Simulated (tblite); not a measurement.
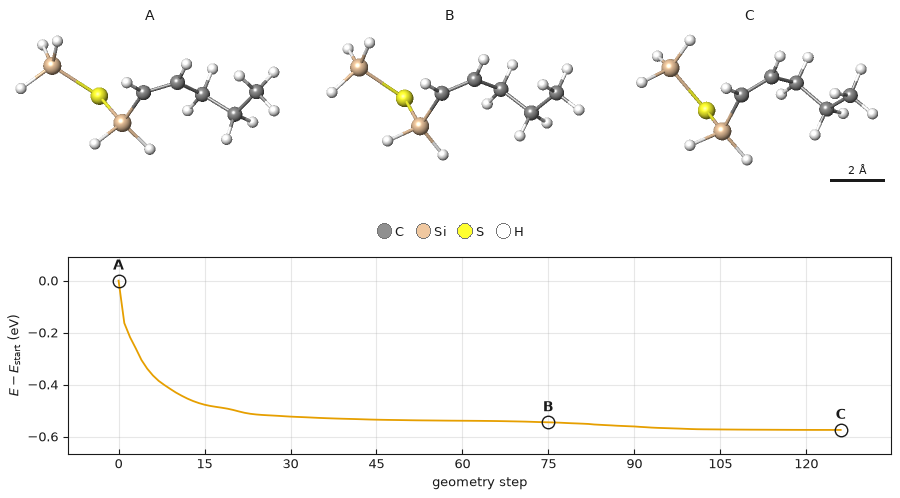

Frames of a relaxation of C$_{5}$H$_{14}$SSi$_{2}$, marked on the history of the run. The picture is a ball-and-stick view, seen at a tilt.

Level of theory: GFN2-xTB geometry optimisation, gas phase (tblite 0.8.0). 

Q: Describe the path.

A: An H atom moves most after the best rigid fit: 1.28 Å. Largest moves by element: H 1.28 Å, Si 0.68 Å, S 0.60 Å, C 0.49 Å. Some distances before and after: C–H 1.136 → 1.088 Å, C–Si 1.835 → 1.879 Å, S–Si 2.136 → 2.167 Å, C–C 1.492 → 1.524 Å. Bond angles that change, for instance: S–Si–H 112.5° → 101.9°, Si–S–Si 113.8° → 103.5°, C–Si–H 106.6° → 115.5°. Among other motions, groups turn about C–C by about 25°, C–C by about 25°, C–Si by about 25°. After 126 geometry steps the energy has fallen by 0.574 eV. The run took 2.5 s on 1 thread of Arm Neoverse N1, with other jobs on the host. From step 0 to 75: an H atom moves most (0.50 Å), energy −0.545 eV. From step 75 to 126: an H atom moves most (0.86 Å), energy −0.029 eV.

```json
{"step": "0", "E − E(0), eV": "0.0000"}
{"step": "1", "E − E(0), eV": "-0.1634"}
{"step": "2", "E − E(0), eV": "-0.2177"}
{"step": "3", "E − E(0), eV": "-0.2605"}
{"step": "4", "E − E(0), eV": "-0.3056"}
{"step": "5", "E − E(0), eV": "-0.3388"}
{"step": "6", "E − E(0), eV": "-0.3649"}
{"step": "7", "E − E(0), eV": "-0.3857"}
{"step": "8", "E − E(0), eV": "-0.4017"}
{"step": "9", "E − E(0), eV": "-0.4164"}
{"step": "10", "E − E(0), eV": "-0.4305"}
{"step": "16", "E − E(0), eV": "-0.4821"}
{"step": "22", "E − E(0), eV": "-0.5085"}
{"step": "28", "E − E(0), eV": "-0.5204"}
{"step": "34", "E − E(0), eV": "-0.5271"}
{"step": "41", "E − E(0), eV": "-0.5324"}
{"step": "47", "E − E(0), eV": "-0.5358"}
{"step": "53", "E − E(0), eV": "-0.5377"}
{"step": "59", "E − E(0), eV": "-0.5389"}
{"step": "65", "E − E(0), eV": "-0.5400"}
{"step": "71", "E − E(0), eV": "-0.5424"}
{"step": "77", "E − E(0), eV": "-0.5465"}
{"step": "83", "E − E(0), eV": "-0.5535"}
{"step": "89", "E − E(0), eV": "-0.5602"}
{"step": "95", "E − E(0), eV": "-0.5671"}
{"step": "102", "E − E(0), eV": "-0.5719"}
{"step": "108", "E − E(0), eV": "-0.5731"}
{"step": "114", "E − E(0), eV": "-0.5737"}
{"step": "120", "E − E(0), eV": "-0.5742"}
{"step": "126", "E − E(0), eV": "-0.5744"}
```
